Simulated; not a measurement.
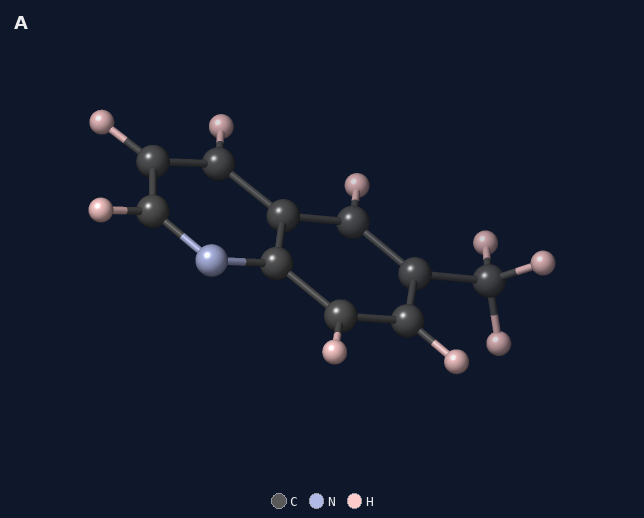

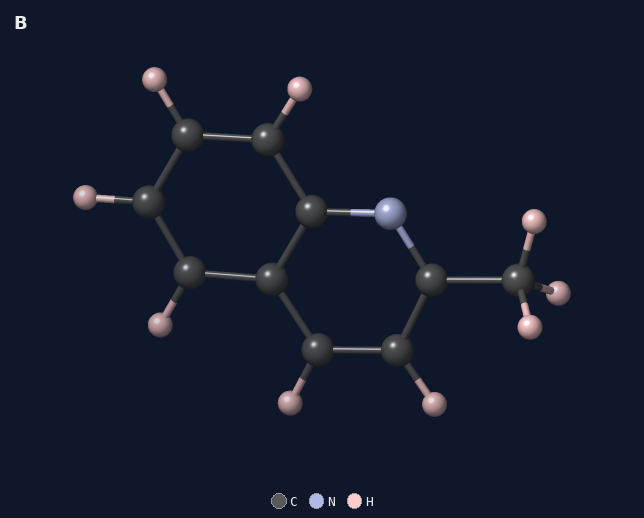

2 stationary structures of one formula. Geometries: PBE-D4/def2-SVP. Electronic energies: PBE-D4/def2-SVP, without zero-point energy. No frequency run is at hand to confirm each as a minimum.

### Rank them by energy, lowest first.

B is lowest; A lies 0.084 eV above it. A is `Cc1ccc2ncccc2c1`, B is `Cc1ccc2ccccc2n1`.

Time and hardware: of two timed runs behind this, the shorter took 7.5 s of wall time and the longer 9 s, on one NVIDIA H100 GPU, with 4 threads of AMD EPYC 7R13. Shared hosts and GPUs; development build.
